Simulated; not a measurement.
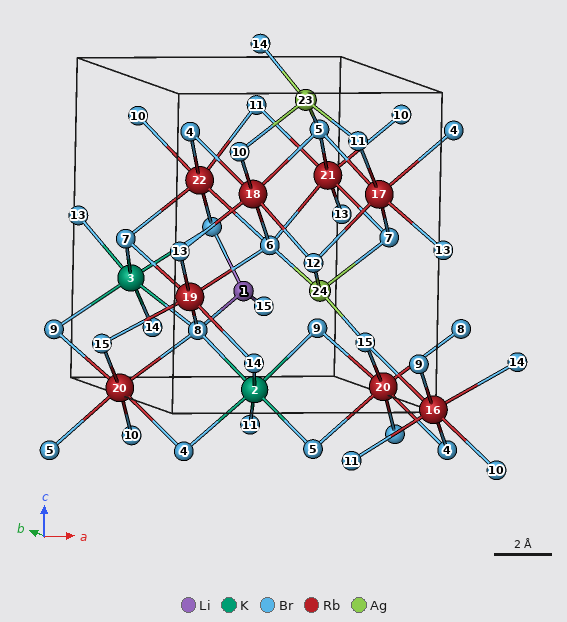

*The structure (ball-and-stick view of the cell of the calculation, seen slightly off an axis; bonded neighbours outside the cell are drawn too; atoms are numbered from 1 in the order of the input).*

## Run report: K₂Rb₇LiAg₂Br₁₂, density-of-states calculation

System: K₂Rb₇LiAg₂Br₁₂ (P1, 24 atoms in the cell).
Method: DFT PBE, scalar-relativistic, plane waves, PAW, no spin polarisation.

The structure was built on a prototype by a generator; it need not be a known phase. It belongs to a series of runs on one base structure; here: elements placed on the rock salt lattice with unlike neighbours, relaxed in part. Figures and captions count atoms from 1; the log counts them from 0 in places.

**What the program printed**
```
scf.n_extra_bands = 12 over 103 filled bands (N_el = 206.0): the run solves 115 bands
Engine: dft, aarch64-unknown-linux-gnu
Pseudopotentials: kind: paw
Pseudopotential: Li, paw, valence charge 3, recommended cutoff 420 eV (normal), Li.paw
Pseudopotential: K, paw, valence charge 9, recommended cutoff 420 eV (normal), K.paw
Pseudopotential: Br, paw, valence charge 7, recommended cutoff 420 eV (normal), Br.paw
Pseudopotential: Rb, paw, valence charge 9, recommended cutoff 420 eV (normal), Rb.paw
Pseudopotential: Ag, paw, valence charge 19, recommended cutoff 420 eV (normal), Ag.paw
Functional definition: PBE
  parameter kappa = 0.804
  parameter beta = 0.06672455060314922
  exchange = pbe_x(kappa = kappa, mu = beta*pi^2/3)
  correlation = pbe_c(beta = beta)
Crystal: 24 atoms, lattice volume = 905.626 Å³
Basis set: ecut = 420 eV, 17701 PW (Γ), exchange–correlation on 128×128×160 points (8 copies of the dense FFT grid, shifted against one another)
Bands: 115, of which v1, the nominal top of the filled ones, is band 103 counted from 1 (102 counted from 0)
Symmetry: 1 space group operations
Space group: P1 (ITA 1), of the structure as read, at distance tolerance 9.7e-5 Å
k-points: 19 of 36 (time reversal used)
Non-local potential: Li, projectors of the file, l = 0: 3, l = 1: 2, l = 2: 1
Non-local potential: K, projectors of the file, l = 0: 3, l = 1: 2, l = 2: 2
Non-local potential: Br, projectors of the file, l = 0: 2, l = 1: 2, l = 2: 2
Non-local potential: Rb, projectors of the file, l = 0: 3, l = 1: 2, l = 2: 2
Non-local potential: Ag, projectors of the file, l = 0: 3, l = 1: 2, l = 2: 2, l = 3: 1
PAW form: soft (Blöchl's): semilocal exchange-correlation on the pseudo side does not see the compensation charge
PAW one-centre angular grid: Li, 110 points (default); XC on 64 Gauss nodes
PAW one-centre angular grid: K, 110 points (default); XC on 64 Gauss nodes
PAW one-centre angular grid: Br, 110 points (default); XC on 64 Gauss nodes
PAW one-centre angular grid: Rb, 110 points (default); XC on 64 Gauss nodes
PAW one-centre angular grid: Ag, 590 points (default); XC on 64 Gauss nodes
Initial density: superposition of atomic densities (neutral atoms: chi_scale 0, normalization atom), corrected by the library's trained network
Initial wavefunctions: pseudopotential atomic-orbital guess
Functional: x = pbe(κ = 0.804, μ = 0.2195149727645171), c = pbe(β = 0.06672455060314922)
SCF iter   1: F=—  HF=-74766.363326 eV  |F-HF|=—  |Δ(HF+E_count)|=         —  Δρ=5.19e-4  dr2=5.72e-3  ethr=1.77e-3  ⟨swp⟩=8.3  Hψ=9423  notcnv=0
preconditioner: auto → Resta (q_TF=auto, 2.132 Å⁻¹)  ε∞=3.2  [insulator: Δε(μ)=2.898 eV  Ē_g=10.958 eV  σ=0.100 eV  W_gap=1.00  n_scr=148 (ndim 8)  ℏωp=16.1 eV  f_vac=0.103  D(μ)=0.00/eV (n_scr^D=0)  ε∞_Penn≈3.2]
SCF iter   2: F=—  HF=-74766.365593 eV  |F-HF|=—  |Δ(HF+E_count)|=   2.27e-3  Δρ=2.52e-4  dr2=1.79e-3  ethr=2.78e-6  ⟨swp⟩=3.2  Hψ=5852  notcnv=0
SCF iter   3: F=—  HF=-74766.365609 eV  |F-HF|=—  |Δ(HF+E_count)|=   1.63e-5  Δρ=1.57e-4  dr2=3.33e-4  ethr=8.68e-7  ⟨swp⟩=2.4  Hψ=3585  notcnv=0
SCF iter   4: F=—  HF=-74766.365595 eV  |F-HF|=—  |Δ(HF+E_count)|=   1.37e-5  Δρ=5.49e-5  dr2=5.03e-5  ethr=1.61e-7  ⟨swp⟩=2.0  Hψ=3974  notcnv=0
SCF iter   5: F=—  HF=-74766.366087 eV  |F-HF|=—  |Δ(HF+E_count)|=   4.91e-4  Δρ=2.93e-5  dr2=9.53e-6  ethr=2.44e-8  ⟨swp⟩=2.0  Hψ=3970  notcnv=0
SCF iter   6: F=—  HF=-74766.366087 eV  |F-HF|=—  |Δ(HF+E_count)|=   5.41e-7  Δρ=7.29e-6  dr2=6.37e-7  ethr=4.63e-9  ⟨swp⟩=2.0  Hψ=4004  notcnv=0
SCF iter   7: F=-74766.366088 eV  HF=-74766.366088 eV  |F-HF|=4.10e-8  |Δ(HF+E_count)|=   7.34e-7  Δρ=1.32e-6  dr2=2.97e-8  ethr=4.85e-11  ⟨swp⟩=10.5  Hψ=12960  notcnv=0
SCF 1 converged in 7 iterations: F = -74766.366088 eV  dr2 = 2.97e-8
  greatest PAW one-centre occupation: 1.000 electrons in one spin orbital (limit 2), on the Ag atom at site 23 (counted from 0), in its partial waves of l = 0
SCF converged after 7 iterations
Free energy (F): -74766.366088 eV
Harris-Foulkes:  -74766.366088 eV  (|F-HF|=4.10e-8)
Internal energy: -74766.366088 eV  (E = F + TS)
E sigma→0 (E₀):  -74766.366088 eV
Fermi energy:    3.516535 eV
--- Per-component energies (eV) ---
  E_band       = -2111.928946
  E_kinetic    = 4540.886448
  E_local      = -17530.434898  (includes V_loc(G=0)·N_el)
  E_nonlocal   = 2212.885169
  E_hartree    = 6492.107134
  E_xc         = -4743.049754
  E_vxc        = -3018.996763  (∫ρ·V_xc dr)
  E_paw        = -54679.999629  (= ΣΔE_a)
  E_vpaw       = -1300.484118  (= ΣTr[D̂ρ^β])
  E_aug_tail   = 0.000619  (compensation charges beyond the density's cutoff)
  E_ewald      = -11058.761177
  E_smearing   = -0.000000  (= −TS)
  E_closure    = 0.000000  (closes the sum)
  Σ components = -74766.366088   (vs F -74766.366088, Δ=0.00e0)
--- Forces (eV/Å), atoms counted from 1 ---
  atom   1  Li    -0.01262319    -0.01330887    -0.00018175
  atom   2  K      0.00198140    -0.00179706    -0.00603464
  atom   3  K      0.00212615    -0.00350182     0.00916202
  atom   4  Br    -0.00145571     0.00193804     0.00785856
  atom   5  Br     0.00577193    -0.00068144     0.00442556
  atom   6  Br    -0.00963469     0.00486458    -0.01196830
  atom   7  Br     0.01187995     0.00204227    -0.00212775
  atom   8  Br     0.00129939     0.01108121    -0.01196145
  atom   9  Br     0.00775116     0.02878369     0.02746533
  atom  10  Br    -0.01629654    -0.00598830     0.00664898
  atom  11  Br     0.01019722    -0.01238904     0.00743861
  atom  12  Br    -0.00402436    -0.02184778    -0.00465299
  atom  13  Br    -0.01792177    -0.00059117    -0.00784311
  atom  14  Br     0.01263891     0.01056790     0.00262424
  atom  15  Br    -0.01654961    -0.08911578    -0.00856420
  atom  16  Rb     0.01466107     0.02333781     0.00727057
  atom  17  Rb     0.00053832     0.00535429     0.00049279
  atom  18  Rb     0.00796141     0.00129207     0.00651913
  atom  19  Rb     0.01042812    -0.01356929    -0.00782003
  atom  20  Rb    -0.00221327     0.00416848    -0.01042189
  atom  21  Rb     0.00907240     0.00069025     0.00446711
  atom  22  Rb    -0.03167771     0.00540296    -0.00472983
  atom  23  Ag     0.06887909    -0.00955579     0.02091682
  atom  24  Ag    -0.05278119     0.07280822    -0.02896670
  max |Σ_I F_I| component: 1.71e-5 eV/Å
--- Stress (GPa, compression-positive) ---
        0.249892      -0.021024       0.040266
       -0.021024       0.156148       0.005752
        0.040266       0.005752       0.256908
  P = ⅓ Tr σ = 0.2210 GPa (2.210 kbar)
--- Band table (eV; the first three rows and the last of 19) ---
  k-point 0: bands = ["-87.2286", "-87.2032", "-50.7872", "-50.7441", "-50.7421", "-50.7325", "-50.7324", "-50.7125", "-42.9738", "-26.5649", "-26.4667", "-23.4552", "-23.4381", "-23.3450", "-23.2925", "-23.2823", "-23.2307", "-23.1570", "-11.4453", "-11.2822", "-11.1813", "-11.1573", "-11.1246", "-11.0646", "-11.0252", "-10.9430", "-10.9171", "-10.9090", "-10.7980", "-10.5879", "-10.0805", "-10.0166", "-9.9968", "-9.9438", "-9.9002", "-9.8550", "-7.6285", "-7.5965", "-7.5686", "-7.5497", "-7.5350", "-7.5154", "-7.4986", "-7.4465", "-7.4393", "-7.4277", "-7.4215", "-7.4053", "-7.3897", "-7.3698", "-7.3659", "-7.3529", "-7.3342", "-7.3209", "-7.2884", "-7.2630", "-7.2350", "-1.2444", "-1.0366", "-0.4489", "-0.3600", "-0.2504", "-0.1860", "-0.1583", "0.0203", "0.0492", "0.0796", "0.1091", "0.1377", "0.2026", "0.2467", "0.3076", "0.3880", "0.4514", "0.4954", "0.5559", "0.5921", "0.6663", "0.7784", "0.7851", "0.8309", "0.8752", "0.8814", "0.9356", "0.9666", "0.9874", "1.0287", "1.0350", "1.1117", "1.1165", "1.1824", "1.1899", "1.1999", "1.2175", "1.2431", "1.3012", "1.3607", "1.3993", "1.4711", "1.4982", "1.5666", "1.9308", "2.0487", "4.9597", "6.0543", "6.9703", "7.0404", "7.1439", "7.1587", "7.2359", "7.4602", "7.6423", "7.6532", "7.8661", "7.9328"]
  k-point 1: bands = ["-87.2286", "-87.2032", "-50.7872", "-50.7441", "-50.7421", "-50.7325", "-50.7324", "-50.7125", "-42.9738", "-26.5649", "-26.4667", "-23.4552", "-23.4381", "-23.3450", "-23.2925", "-23.2823", "-23.2307", "-23.1570", "-11.4453", "-11.2819", "-11.1820", "-11.1590", "-11.1249", "-11.0645", "-11.0210", "-10.9417", "-10.9164", "-10.9104", "-10.8004", "-10.5886", "-10.0803", "-10.0160", "-9.9948", "-9.9440", "-9.9010", "-9.8561", "-7.6266", "-7.5920", "-7.5675", "-7.5494", "-7.5357", "-7.5187", "-7.5103", "-7.4434", "-7.4380", "-7.4266", "-7.4202", "-7.4048", "-7.3910", "-7.3694", "-7.3655", "-7.3525", "-7.3341", "-7.3207", "-7.2884", "-7.2625", "-7.2349", "-1.2485", "-1.0417", "-0.4592", "-0.3617", "-0.2703", "-0.2081", "-0.1450", "0.0295", "0.0567", "0.0926", "0.1236", "0.1439", "0.2236", "0.2808", "0.2982", "0.3727", "0.4303", "0.4973", "0.5560", "0.6475", "0.7260", "0.7644", "0.7891", "0.8220", "0.8472", "0.9144", "0.9338", "0.9528", "0.9919", "1.0160", "1.0452", "1.0970", "1.1240", "1.1456", "1.1883", "1.1948", "1.2278", "1.2366", "1.2849", "1.3340", "1.3955", "1.4342", "1.4864", "1.5716", "1.9212", "2.0607", "5.2264", "5.8181", "6.8735", "7.0681", "7.2013", "7.2576", "7.3444", "7.4522", "7.5846", "7.6459", "7.7806", "7.8056"]
  k-point 2: bands = ["-87.2286", "-87.2032", "-50.7872", "-50.7441", "-50.7421", "-50.7325", "-50.7324", "-50.7125", "-42.9738", "-26.5649", "-26.4667", "-23.4552", "-23.4381", "-23.3450", "-23.2923", "-23.2825", "-23.2307", "-23.1570", "-11.4453", "-11.2840", "-11.1807", "-11.1592", "-11.1149", "-11.0675", "-11.0222", "-10.9414", "-10.9181", "-10.9109", "-10.8024", "-10.5906", "-10.0799", "-10.0158", "-9.9968", "-9.9447", "-9.8996", "-9.8547", "-7.6253", "-7.5919", "-7.5641", "-7.5472", "-7.5347", "-7.5159", "-7.5062", "-7.4435", "-7.4366", "-7.4285", "-7.4211", "-7.4043", "-7.3878", "-7.3745", "-7.3668", "-7.3534", "-7.3405", "-7.3227", "-7.2881", "-7.2637", "-7.2368", "-1.2434", "-1.0348", "-0.4360", "-0.3557", "-0.2340", "-0.1813", "-0.1562", "0.0225", "0.0545", "0.0975", "0.1519", "0.1639", "0.2266", "0.2805", "0.2978", "0.3941", "0.4344", "0.4863", "0.5149", "0.6252", "0.6840", "0.7718", "0.8055", "0.8402", "0.8658", "0.9117", "0.9247", "0.9495", "0.9955", "1.0126", "1.0288", "1.0644", "1.1075", "1.1416", "1.1682", "1.1828", "1.1921", "1.2361", "1.2924", "1.3271", "1.3770", "1.4316", "1.4490", "1.5386", "1.9320", "2.0533", "5.2526", "6.1134", "6.9829", "7.1760", "7.2816", "7.3358", "7.3901", "7.5030", "7.5877", "7.6999", "7.7714", "7.9003"]
  k-point 18: bands = ["-87.2286", "-87.2032", "-50.7872", "-50.7441", "-50.7421", "-50.7325", "-50.7324", "-50.7125", "-42.9738", "-26.5649", "-26.4667", "-23.4550", "-23.4383", "-23.3450", "-23.2923", "-23.2825", "-23.2307", "-23.1571", "-11.4471", "-11.2861", "-11.1795", "-11.1535", "-11.1138", "-11.0722", "-11.0203", "-10.9405", "-10.9181", "-10.9113", "-10.8038", "-10.5907", "-10.0797", "-10.0163", "-9.9938", "-9.9447", "-9.9051", "-9.8514", "-7.6160", "-7.5894", "-7.5617", "-7.5508", "-7.5373", "-7.5289", "-7.5134", "-7.4416", "-7.4352", "-7.4266", "-7.4182", "-7.4048", "-7.3871", "-7.3738", "-7.3648", "-7.3546", "-7.3396", "-7.3168", "-7.2903", "-7.2634", "-7.2418", "-1.2372", "-1.0271", "-0.4398", "-0.3283", "-0.2447", "-0.1642", "-0.1339", "0.0263", "0.0523", "0.0982", "0.1281", "0.1759", "0.2293", "0.2904", "0.2981", "0.3570", "0.4085", "0.5034", "0.5971", "0.6712", "0.7070", "0.7264", "0.7783", "0.8011", "0.8684", "0.8893", "0.9166", "0.9330", "0.9613", "0.9922", "1.0277", "1.0646", "1.0790", "1.1009", "1.1398", "1.1926", "1.2237", "1.2478", "1.2980", "1.3385", "1.3998", "1.4298", "1.4853", "1.5620", "1.8859", "1.9966", "5.6245", "5.9454", "6.8056", "7.1873", "7.2735", "7.4393", "7.4766", "7.5846", "7.6842", "7.7987", "7.8468", "7.9339"]
--- Löwdin populations: 24 sites ---
  site symbol       q [e]
     0     Li      2.3447
     1      K      8.2941
     2      K      8.2938
     3     Br      7.6744
     4     Br      7.6383
     5     Br      7.5636
     6     Br      7.6546
     7     Br      7.6499
     8     Br      7.6685
     9     Br      7.6503
    10     Br      7.5788
    11     Br      7.6349
    12     Br      7.6796
    13     Br      7.5656
    14     Br      7.5391
    15     Rb      8.2729
    16     Rb      8.2758
    17     Rb      8.2811
    18     Rb      8.2663
    19     Rb      8.2685
    20     Rb      8.2628
    21     Rb      8.2645
    22     Ag     18.4885
    23     Ag     18.4935
  spilling = 0.003380 (of n_electrons = 206.000000)
```

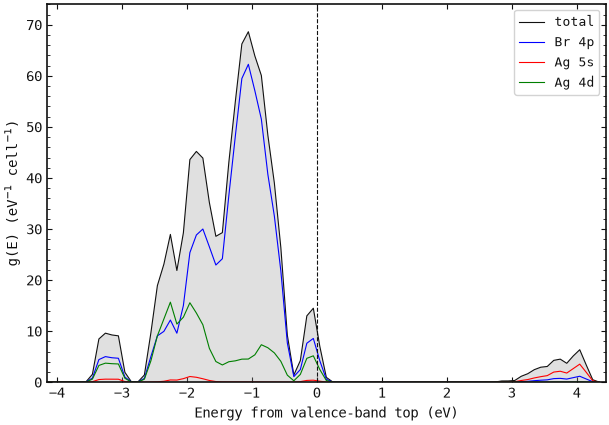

*Density of states (projected on Löwdin-orthogonalised atomic shells), with energies from the valence-band top.*

There is a gap of 2.89 eV on the k-point mesh.

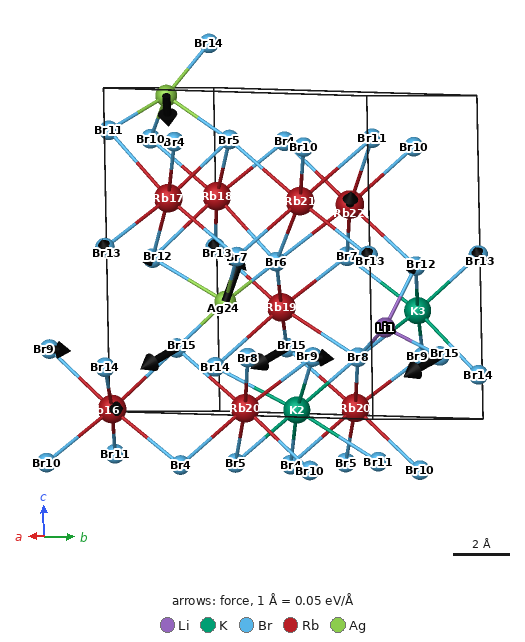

*Forces on the atoms as black arrows (ball-and-stick view of the cell of the calculation, seen at an oblique angle; bonded neighbours outside the cell are drawn too; atoms are numbered from 1 in the order of the input); the smallest are left out.*

The largest act on Ag24 (0.09 eV/Å); Br15 (0.09 eV/Å); Ag23 (0.07 eV/Å); Br9 (0.04 eV/Å), among others. The geometry is not a stationary point of this energy.

This output came from the following input.

**Input**
```yaml
crystal:
  lattice:
    - [-6.832456, -6.50107, -0.044712]
    - [0.049944, 6.495837, 6.874204]
    - [-6.800854, 6.424756, -6.853067]
  atoms:
    - { symbol: Li, position: [0.6056367572, 0.8878169914, 0.2806978832] }
    - { symbol: K, position: [0.5068967496, 0.5048927395, 0.0161521874] }
    - { symbol: K, position: [0.1521969522, 0.8230117008, 0.3306892381] }
    - { symbol: Br, position: [0.1788401116, 0.340333367, 0.8427479004] }
    - { symbol: Br, position: [0.6672831199, 0.3354324116, 0.8484873626] }
    - { symbol: Br, position: [0.5314287926, 0.4482285184, 0.473558678] }
    - { symbol: Br, position: [0.0025387988, 0.4958705781, 0.4909168964] }
    - { symbol: Br, position: [0.3524880248, 0.6758151696, 0.1833460693] }
    - { symbol: Br, position: [0.8157777018, 0.6987461138, 0.1851783723] }
    - { symbol: Br, position: [0.1681309802, 0.826856877, 0.8377149381] }
    - { symbol: Br, position: [0.6313154894, 0.8630915487, 0.8653512946] }
    - { symbol: Br, position: [0.5132324336, 0.9702987346, 0.4725358707] }
    - { symbol: Br, position: [0.0168071635, 0.0010632225, 0.5066614273] }
    - { symbol: Br, position: [0.3591768568, 0.1358224908, 0.1404490175] }
    - { symbol: Br, position: [0.7947623219, 0.1731725766, 0.200103437] }
    - { symbol: Rb, position: [0.9938496448, 0.006781843, 0.0074983943] }
    - { symbol: Rb, position: [0.8348273853, 0.1693951381, 0.6634081214] }
    - { symbol: Rb, position: [0.3477304718, 0.1499012289, 0.6683760331] }
    - { symbol: Rb, position: [0.1814932205, 0.3177003198, 0.3284505808] }
    - { symbol: Rb, position: [0.9985516341, 0.5144407524, 0.0223287737] }
    - { symbol: Rb, position: [0.8319083758, 0.6684254867, 0.6665394376] }
    - { symbol: Rb, position: [0.3386614393, 0.6512800917, 0.6548104556] }
    - { symbol: Ag, position: [0.4929220689, 0.0256628467, 0.9764258181] }
    - { symbol: Ag, position: [0.6718112666, 0.3101773051, 0.3465270176] }
basis:
  ecutwfc: 420
kpoints:
  mp_grid: { grid: [3, 4, 3] }
hamiltonian:
  xc: pbe
scf:
  occupations: { method: gaussian, width: 0.1 }
  n_extra_bands: 12
output:
  forces: true
  stress: true
  eigenvalues: true
  populations: true
  dos:
    method: { smearing: { sigma: 0.1, scheme: gaussian } }
    projected: true
    de: 0.02
```

Run as:
```bash
dft run input.yaml --threads 4 --pin off --max-ram 9216MiB --backend cpu --events-out ev --progress --plain --runs-dir out
```

**Summary**

```csv
quantity,value
outcome,converged
space group (tolerance 0.01 Å),P1 (1)
electrons treated,206
free energy,−74766.3661 eV
Fermi energy,3.517 eV
gap on the k-point mesh,2.89 eV
pressure,0.22 GPa
largest force (length of the vector),0.094 eV/Å
hardware,"4 threads of Arm Neoverse V1, 24 GiB of memory available, shared host"
wall time,1.7 min (CPU time 6.8 min)
peak memory,3.2 GiB
```
